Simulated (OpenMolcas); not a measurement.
# A workflow on CH3F3Si (methyltrifluorosilane)

Aim: the energy (singlet CH3F3Si, HF/ANO-RCC-VDZ), then the energy (singlet CH3F3Si, CASSCF(6,6)/ANO-RCC-VDZ), then a single-point energy (singlet CH3F3Si, CASPT2(6,6)/ANO-RCC-VDZ), then a single-point energy (triplet CH3F3Si, CASPT2(6,6)/ANO-RCC-VDZ) of CH3F3Si. 

Program for the calculation: OpenMolcas 26.06.

**1. The molecule**

CH3F3Si has 8 atoms, charge 0, and is taken as a singlet. SMILES: `C[Si](F)(F)F`. The shape is that of a PBE0-D4/def2-TZVP optimisation.

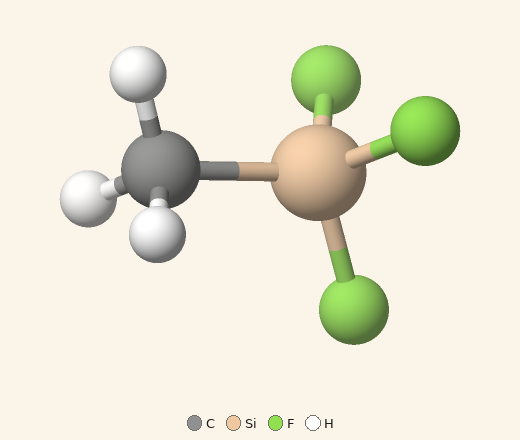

The structure, seen from a chosen angle (carbon grey, silicon light orange, fluorine green, hydrogen white).

**2. The energy at HF/ANO-RCC-VDZ (DKH2, RICD fitting) (run 1)**

Input file step1.input:

```
&GATEWAY
 Coord
 8
 bohr
 C     -1.52179645    -0.34525296     0.99021649
 Si     1.32809952     0.26739625    -0.86247100
 F      3.72918553    -1.03405814     0.33863892
 F      1.07601006    -0.76155963    -3.65170676
 F      1.91618229     3.18607825    -1.05408923
 H     -1.89388352    -2.37198423     1.09509629
 H     -1.30447794     0.37775625     2.91036720
 H     -3.15546468     0.57390982     0.12831240
 Basis=ANO-RCC-VDZ
 Group=NoSym
 RICD

&SEWARD

&SCF
 PrOrbitals=0
```

Started as:

```
$ export MOLCAS_MEM=1860
$ pymolcas step1.input > step1.log
```

The log of the run:

```text
--- Start Module: gateway ---
[...]
--- Stop Module: gateway /rc=_RC_ALL_IS_WELL_ ---
--- Start Module: seward ---
[...]
      Basis functions           55
--- Stop Module: seward /rc=_RC_ALL_IS_WELL_ ---
--- Start Module: scf ---
[...]
       Convergence after  10 Iterations
[...]
::    Total SCF energy                               -627.8979533141
[...]
      Total spin, S                                     0.0000000000
[...]
      Total electronic charge=   50.000000
      Total            charge=   -0.000000
[...]
      Dipole Moment (debye):
      Origin of the operator (angstrom)=    0.7419    0.1499   -0.4818
                   X= -3.1328E+00               Y= -6.7319E-01               Z=  2.0374E+00           Total=  3.7972E+00
      Quadrupole Moment (debye*angstrom):
[...]
--- Stop Module: scf /rc=_RC_ALL_IS_WELL_ ---
[...]
```

It took 2 s on 1 thread of Intel Xeon 6975P-C (Granite Rapids), shared host; peak memory 0.082 GiB.

**3. The energy at CASSCF(6,6)/ANO-RCC-VDZ (DKH2, RICD fitting) (run 2)**

Input file step2.input:

```
&GATEWAY
 Coord
 8
 bohr
 C     -1.52179645    -0.34525296     0.99021649
 Si     1.32809952     0.26739625    -0.86247100
 F      3.72918553    -1.03405814     0.33863892
 F      1.07601006    -0.76155963    -3.65170676
 F      1.91618229     3.18607825    -1.05408923
 H     -1.89388352    -2.37198423     1.09509629
 H     -1.30447794     0.37775625     2.91036720
 H     -3.15546468     0.57390982     0.12831240
 Basis=ANO-RCC-VDZ
 Group=NoSym
 RICD

&SEWARD

&RASSCF
 FileOrb=$CurrDir/step1.ScfOrb
 Spin=1
 Nactel=6 0 0
 Inactive=22
 Ras2=6
 OrbListing=Nothing
```

Started as:

```
$ export MOLCAS_MEM=1860
$ pymolcas step2.input > step2.log
```

The log of the run:

```text
--- Start Module: gateway ---
[...]
--- Stop Module: gateway /rc=_RC_ALL_IS_WELL_ ---
--- Start Module: seward ---
[...]
      Basis functions           55
--- Stop Module: seward /rc=_RC_ALL_IS_WELL_ ---
--- Start Module: rasscf ---
[...]
      Number of active orbitals                  6
[...]
      Spin quantum number                      0.0
[...]
      Active orbitals                            6
[...]
      Number of CSFs                           175
[...]
      Number of root(s) required                 1
[...]
 ###    WARNING: Large orbital rotation.                                     ###
 ###############################################################################
      Molecular orbital  26 of symmetry 1 MO space 2  weight is    0.194936
[...]
      Convergence after 14 iterations
[...]
      printout of CI-coefficients larger than  0.05 for root  1
      energy=    -627.954057
      conf/sym  111111     Coeff  Weight
             1  222000  -0.98538 0.97098
            11  220200   0.05101 0.00260
            20  2udu0d   0.06591 0.00434
            24  u2dud0   0.06597 0.00435
            34  202002   0.06753 0.00456
            39  ud20ud   0.05394 0.00291
[...]
      Natural orbitals and occupation numbers for root  1
      sym 1:   1.979053   1.979049   1.983189   0.019165   0.019770   0.019774
      ************************************************************************************************************************
      *                                                    Final results                                                     *
[...]
::    RASSCF root number  1 Total energy:   -627.95405676
[...]
      Total electronic charge=   50.000000
      Total            charge=   -0.000000
[...]
      Dipole Moment (debye):
      Origin of the operator (angstrom)=    0.7419    0.1499   -0.4818
                   X= -3.1164E+00               Y= -6.6966E-01               Z=  2.0267E+00           Total=  3.7773E+00
      Quadrupole Moment (debye*angstrom):
[...]
--- Stop Module: rasscf /rc=_RC_ALL_IS_WELL_ ---
[...]
```

Wall time 2.6 s (1 thread of Intel Xeon 6975P-C (Granite Rapids), shared host); peak memory 0.082 GiB.

Run 3 isn't shown in full; the table further down has it.

**4. The triplet: a single-point energy at CASPT2(6,6)/ANO-RCC-VDZ (DKH2, RICD fitting, ipea shift 0.25 Eh, pt2 variant SS) (run 4)**

Input file step4.inp:

```
&GATEWAY
 Coord
 8
 angstrom
 C       -0.805300      -0.182700       0.524000
 Si       0.702800       0.141500      -0.456400
 F        1.973400      -0.547200       0.179200
 F        0.569400      -0.403000      -1.932400
 F        1.014000       1.686000      -0.557800
 H       -1.002200      -1.255200       0.579500
 H       -0.690300       0.199900       1.540100
 H       -1.669800       0.303700       0.067900
 Basis
 ANO-RCC-VDZ
 Group
 NoSym
 RICD

&SEWARD

&RASSCF
 FileOrb
 $CurrDir/step2.RasOrb
 Spin
 3
 Nactel
 6 0 0
 Inactive
 22
 Ras2
 6
 OrbListing
 Nothing

&CASPT2
 Imaginary
 0.2
```

Started as:

```
$ export MOLCAS_MEM=1860
$ pymolcas step4.inp > step4.log
```

The log of the run:

```text
--- Start Module: gateway ---
[...]
--- Stop Module: gateway /rc=_RC_ALL_IS_WELL_ ---
[...]
      Basis functions           55
[...]
--- Start Module: rasscf ---
[...]
      Number of active orbitals                  6
[...]
      Spin quantum number                      1.0
[...]
      Active orbitals                            6
[...]
      Number of CSFs                           189
[...]
      Number of root(s) required                 1
[...]
      Convergence after 62 iterations
[...]
      printout of CI-coefficients larger than  0.05 for root  1
      energy=    -627.558222
      conf/sym  111111     Coeff  Weight
             1  22uu00  -0.99006 0.98022
            80  20uu02   0.07163 0.00513
            88  uduuud   0.06044 0.00365
            92  02uu20   0.05146 0.00265
      Natural orbitals and occupation numbers for root  1
      sym 1:   1.984270   1.978225   1.001943   0.999298   0.016268   0.019996
      ************************************************************************************************************************
      *                                                    Final results                                                     *
[...]
::    RASSCF root number  1 Total energy:   -627.55822180
[...]
      Total electronic charge=   50.000000
      Total            charge=   -0.000000
[...]
      Dipole Moment (debye):
      Origin of the operator (angstrom)=    0.7419    0.1499   -0.4818
                   X= -2.9940E-01               Y= -1.3519E-01               Z=  3.0156E-01           Total=  4.4593E-01
      Quadrupole Moment (debye*angstrom):
[...]
--- Stop Module: rasscf /rc=_RC_ALL_IS_WELL_ ---
[...]
--- Start Module: caspt2 ---
[...]
      E2 (Variational):          -0.4827258335
      Total energy:            -628.0409476382
[...]
      Reference weight:           0.86000
[...]
::    CASPT2 Root  1     Total energy:   -628.04094764
[...]
--- Stop Module: caspt2 /rc=_RC_ALL_IS_WELL_ ---
[...]
```

Wall time 6.6 s (1 thread of Intel Xeon 6975P-C (Granite Rapids), shared host); peak memory 0.082 GiB.

**5. The series**

| run | level | active rule | inactive | partner | energy (Eh) | dipole moment (D) of the reference | wall time |
| --- | --- | --- | --- | --- | --- | --- | --- |
| 1 | HF/ANO-RCC-VDZ (DKH2, RICD fitting) | – | – | base | -627.897953 | 3.80 | 2 s |
| 2 | CASSCF(6,6)/ANO-RCC-VDZ (DKH2, RICD fitting) | frontier window | 22 | base | -627.954057 | 3.78 | 2.6 s |
| 3 | CASPT2(6,6)/ANO-RCC-VDZ (DKH2, RICD fitting, ipea shift 0.25 Eh, pt2 variant SS) | frontier window | 22 | base | -628.404995 | 3.78 | 2.6 s |
| 4 | CASPT2(6,6)/ANO-RCC-VDZ (DKH2, RICD fitting, ipea shift 0.25 Eh, pt2 variant SS) | frontier window | 22 | triplet | – | – | 6.6 s |

**6. What came out**

| quantity | value |
| --- | --- |
| run 3, CASPT2(6,6)/ANO-RCC-VDZ: total energy | -628.40499 Eh |
| run 3, CASPT2(6,6)/ANO-RCC-VDZ: dipole moment (CASSCF density) | 3.78 D |

**Reading.** Below the HF energy at the same shape and in the same basis (ANO-RCC-VDZ): CASSCF(6,6) -56.1 mEh; CASPT2(6,6) -507.0 mEh. Active-space methods hold only the correlation inside their space unless a perturbation or CI step follows. All runs together took 14 s, the longest 6.6 s. 1 of the 4 runs ended normally but are set aside, since settings or state are in doubt.
